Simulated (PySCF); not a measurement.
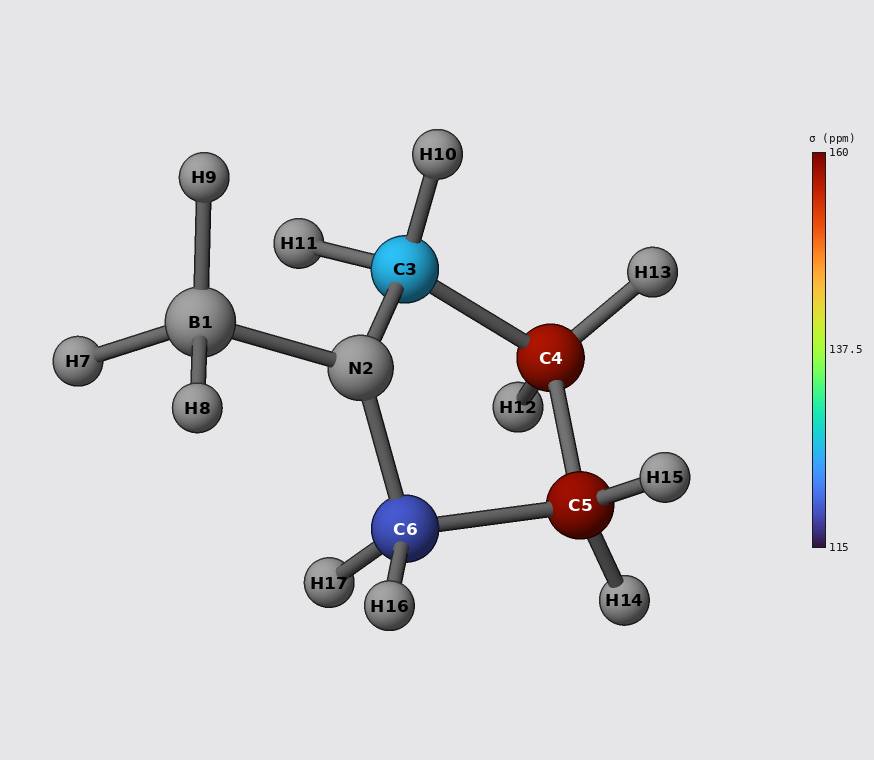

Atoms are coloured by their isotropic NMR shieldings (C only, the others grey). Charge −1, singlet. Geometry: a frame of a GFN2-xTB molecular-dynamics simulation, not a minimum. Properties computed with GIAO PBE0/pcSseg-1 NMR shielding, non-relativistic, gas phase (PySCF 2.14.0).

Question: Which C atom is the most shielded (lowest chemical shift)?

Answer: C5 (158.2 ppm).

Question: Which C atom is the least shielded (highest chemical shift)?

Answer: C6 (119.4 ppm).

Question: How wide is the range of C shifts?

Answer: 38.8 ppm.

Give the isotropic NMR shieldings of the C atoms atom by atom.

```
atom  σ (ppm)
  C3    126.2
  C4    157.4
  C5    158.2
  C6    119.4
```

Run time: the PBE0/pcSseg-1 NMR shielding run behind this (17 atoms in its input) took 47 s (wall time) on one thread (processor not recorded).
